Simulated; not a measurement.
# The crystal structure of GeSe

GeSe (space group P6₃mc, No. 186), a = 3.759 Å and c = 7.632 Å. Cell and atoms were relaxed with PBEsol.

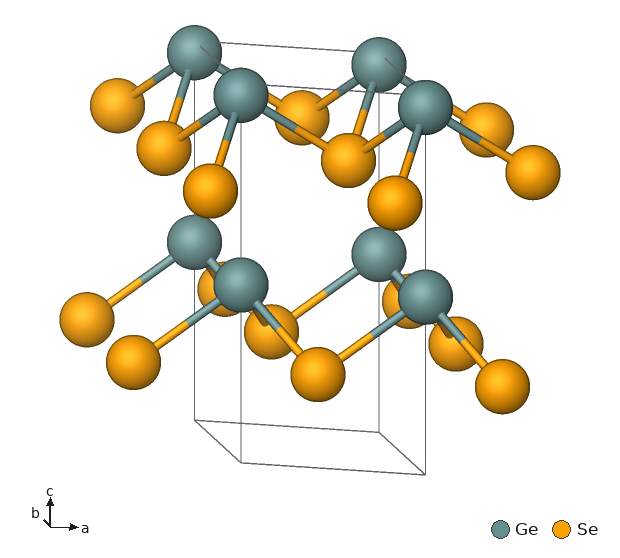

Thin lines mark the conventional cell. Atoms beyond the cell are drawn where they complete the neighbours of those inside.

**How many Se atoms surround each Ge, and how far away?** Three Se, 2.60 Å away.

**And seen from Se: to which atoms is it bound?** To three Ge.

**Which formula do these two numbers give?** Each Ge has 3 bonds to Se and each Se has 3 to Ge, so there is 3/3 = 1 Se for each Ge: GeSe.

Cost of the run (cell relaxation, PBEsol, GeSe, 4 atoms, k-mesh 12×12×6, cutoff 420 eV): 57 s of wall time on 4 threads of Arm Neoverse N1, shared host.
